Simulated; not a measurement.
ScBi: single-point calculation

System: ScBi (Fm-3m, 2 atoms in the cell).
Method: DFT LDA, scalar-relativistic, plane waves, PAW, no spin polarisation.

It belongs to a series of runs on one base structure; here: volume × 1.054 of the coarse rest volume.

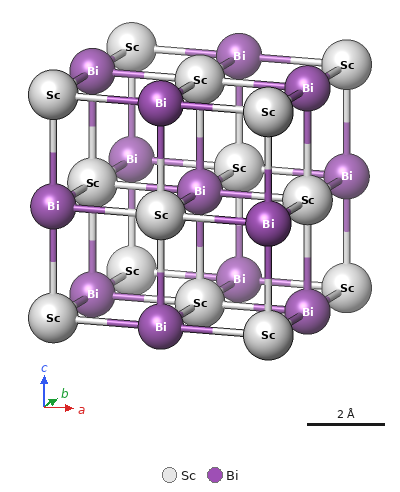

**Figure 1.** The structure as given in the input (ball-and-stick view of the cell 4 times as large as that of the calculation, set on its symmetry axes, seen slightly off an axis). An atom can appear more than once, as a periodic image. Near neighbours in the periodic cell (some may lie outside the picture): Sc has 6 Bi at 2.99 Å; Bi has 6 Sc at 2.99 Å.

## Key numbers

| quantity | value |
| --- | --- |
| outcome | converged |
| space group (tolerance 0.01 Å) | Fm-3m (225) |
| electrons treated | 26 |
| free energy | −14176.4253 eV |
| Fermi energy | 10.782 eV |
| gap on the k-point mesh | none (metallic) |
| pressure | −3.23 GPa |
| largest force (length of the vector) | under 0.001 eV/Å |
| hardware | 1 thread of Arm Neoverse N1, 54 GiB of memory available, shared host |
| wall time | 6.2 s |
| peak memory | 0.35 GiB |

## Remarks

Spin–orbit coupling is left out, which matters for Bi.

## The input
```yaml
crystal:
  lattice:
    - [0.0, 2.9884, 2.9884]
    - [2.9884, 0.0, 2.9884]
    - [2.9884, 2.9884, 0.0]
  atoms:
    - { symbol: Sc, position: [0.0, 0.0, 0.0] }
    - { symbol: Bi, position: [0.5, 0.5, 0.5] }
basis:
  ecutwfc: 420
kpoints:
  mp_grid: { grid: [12, 12, 12] }
hamiltonian:
  xc: lda
scf:
  occupations: { method: fermi_dirac, width: 0.15 }
output:
  forces: true
  stress: true
  eigenvalues: true
```

Command:
```bash
dft run input.yaml --threads 1 --pin off --max-ram 1228MiB --backend cpu --events-out ev --progress --plain --runs-dir out
```

## The program's output
```
band count auto-derived: 18 (N_el = 26.0; filled up to band 13; 17 by the electrons, moments and atoms)
Engine: dft, aarch64-unknown-linux-gnu
Pseudopotentials: kind: paw
Pseudopotential: Sc, paw, valence charge 11, recommended cutoff 420 eV (normal), Sc.paw
Pseudopotential: Bi, paw, valence charge 15, recommended cutoff 420 eV (normal), Bi.paw
Functional definition: SPW92
  exchange = slater_x
  correlation = pw_c
Crystal: 2 atoms, lattice volume = 53.376 Å³
Basis set: ecut = 420 eV, 1037 PW (Γ)
Bands: 18, of which v1, the nominal top of the filled ones, is band 13 counted from 1 (12 counted from 0)
Symmetry: 48 space group operations
Space group: Fm-3m (ITA 225), of the structure as read, at distance tolerance 3.8e-5 Å
k-points: 72 of 1728
Non-local potential: Sc, projectors of the file, l = 0: 3, l = 1: 2, l = 2: 3, l = 3: 1
Non-local potential: Bi, projectors of the file, l = 0: 2, l = 1: 2, l = 2: 2, l = 3: 2
PAW form: soft (Blöchl's): semilocal exchange-correlation on the pseudo side does not see the compensation charge
PAW frozen core: Sc, regenerated for the run's functional, and the local potential with it (the file was generated under x = pbe(κ = 0.804, μ = 0.2195149727645171), c = pbe(β = 0.06672455060314922))
PAW frozen core: Bi, regenerated for the run's functional, and the local potential with it (the file was generated under x = pbe(κ = 0.804, μ = 0.2195149727645171), c = pbe(β = 0.06672455060314922))
PAW one-centre angular grid: Sc, 590 points (default); XC on 64 Gauss nodes
PAW one-centre angular grid: Bi, 590 points (default); XC on 64 Gauss nodes
Initial density: superposition of atomic densities (neutral atoms: chi_scale 0, normalization atom), corrected by the library's trained network
Initial wavefunctions: pseudopotential atomic-orbital guess
Functional: x = slater, c = lda
SCF iter   1: F=—  HF=-14176.427066 eV  |F-HF|=—  |Δ(HF+E_count)|=         —  Δρ=4.86e-3  dr2=9.91e-3  ethr=1.77e-3  ⟨swp⟩=4.4  Hψ=5539  notcnv=0
preconditioner: auto → Kerker (q_TF=auto, 2.420 Å⁻¹)  [metal: Δε(μ)=0.076 eV  Ē_g=6.405 eV  σ=0.150 eV  W_gap=0.13  n_scr=14 (ndim 8)  ℏωp=14.4 eV  f_vac=0.000  D(μ)=0.45/eV (n_scr^D=0)]
SCF iter   2: F=—  HF=-14176.425281 eV  |F-HF|=—  |Δ(HF+E_count)|=   1.79e-3  Δρ=1.86e-3  dr2=6.80e-4  ethr=3.81e-5  ⟨swp⟩=1.7  Hψ=2408  notcnv=0
SCF iter   3: F=—  HF=-14176.425331 eV  |F-HF|=—  |Δ(HF+E_count)|=   5.04e-5  Δρ=7.44e-4  dr2=1.32e-4  ethr=2.62e-6  ⟨swp⟩=2.2  Hψ=1869  notcnv=0
SCF iter   4: F=—  HF=-14176.425354 eV  |F-HF|=—  |Δ(HF+E_count)|=   2.34e-5  Δρ=1.21e-4  dr2=1.28e-5  ethr=5.09e-7  ⟨swp⟩=1.0  Hψ=1299  notcnv=0
SCF iter   5: F=—  HF=-14176.425345 eV  |F-HF|=—  |Δ(HF+E_count)|=   9.07e-6  Δρ=3.23e-5  dr2=5.33e-7  ethr=4.91e-8  ⟨swp⟩=2.0  Hψ=1456  notcnv=0
SCF iter   6: F=-14176.425345 eV  HF=-14176.425345 eV  |F-HF|=1.50e-9  |Δ(HF+E_count)|=   3.26e-8  Δρ=7.83e-6  dr2=3.96e-8  ethr=3.85e-10  ⟨swp⟩=6.3  Hψ=5835  notcnv=0
SCF 1 converged in 6 iterations: F = -14176.425345 eV  dr2 = 3.96e-8
  greatest PAW one-centre occupation: 0.998 electrons in one spin orbital (limit 2), on the Sc atom at site 0 (counted from 0), in its partial waves of l = 0
SCF converged after 6 iterations
Free energy (F): -14176.425345 eV
Harris-Foulkes:  -14176.425345 eV  (|F-HF|=1.50e-9)
Internal energy: -14176.388254 eV  (E = F + TS)
E sigma→0 (E₀):  -14176.406800 eV
Entropy (-TS):   -0.037091 eV (-18.546 meV/atom)
Fermi energy:    10.782022 eV
--- Per-component energies (eV) ---
  E_band       = -244.543875
  E_kinetic    = 567.069617
  E_local      = -2280.519956  (includes V_loc(G=0)·N_el)
  E_nonlocal   = 647.514009
  E_hartree    = 751.055179
  E_xc         = -254.090668
  E_vxc        = -274.022975  (∫ρ·V_xc dr)
  E_paw        = -11263.540339  (= ΣΔE_a)
  E_vpaw       = -406.692866  (= ΣTr[D̂ρ^β])
  E_aug_tail   = -0.000523  (compensation charges beyond the density's cutoff)
  E_ewald      = -2344.175610
  E_core_change = 0.300038  (= ΣΔE_core)
  E_smearing   = -0.037091  (= −TS)
  E_closure    = -0.000000  (closes the sum)
  Σ components = -14176.425345   (vs F -14176.425345, Δ=0.00e0)
--- Forces (eV/Å), atoms counted from 1 ---
  atom   1  Sc    -0.00000000     0.00000000     0.00000000
  atom   2  Bi     0.00000000    -0.00000000    -0.00000000
  max |Σ_I F_I| component: 1.04e-28 eV/Å
--- Stress (GPa, compression-positive) ---
       -3.232712      -0.000000      -0.000000
        0.000000      -3.232712       0.000000
        0.000000      -0.000000      -3.232712
  P = ⅓ Tr σ = -3.2327 GPa (-32.327 kbar)
--- Band table (eV; the first three rows and the last of 72) ---
  k-point 0: bands = ["-38.8063", "-17.7065", "-17.7065", "-17.7065", "-11.2984", "-11.2984", "-11.2397", "-11.2397", "-11.2397", "-0.9777", "11.4672", "11.4672", "11.4672", "11.9005", "11.9005", "12.0670", "12.0670", "12.0670"]
  k-point 1: bands = ["-38.8061", "-17.7090", "-17.7074", "-17.7074", "-11.2963", "-11.2963", "-11.2390", "-11.2385", "-11.2385", "-0.9113", "10.7787", "11.1200", "11.1200", "11.6087", "11.6087", "11.9923", "12.8125", "12.8125"]
  k-point 2: bands = ["-38.8057", "-17.7160", "-17.7100", "-17.7100", "-11.2908", "-11.2908", "-11.2373", "-11.2351", "-11.2351", "-0.7199", "9.4900", "10.4587", "10.4587", "11.7186", "11.7186", "11.9964", "13.6657", "13.6657"]
  k-point 71: bands = ["-38.8036", "-17.7271", "-17.7271", "-17.7269", "-11.2972", "-11.2708", "-11.2286", "-11.2286", "-11.2075", "0.4534", "7.9307", "7.9307", "8.4608", "12.3290", "12.3290", "12.6686", "12.7281", "13.1116"]
```

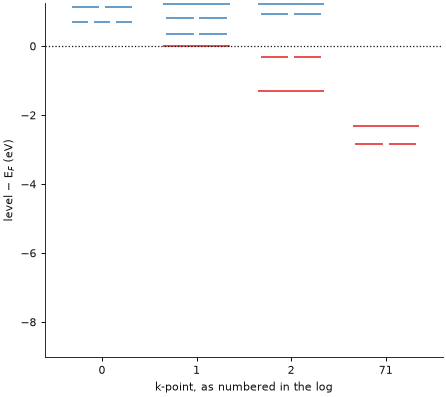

**Figure 2.** Kohn–Sham levels near the Fermi level (dotted) at the few k-points that the log prints; levels within 0.02 eV of each other stand side by side. The system is metallic on the full mesh.
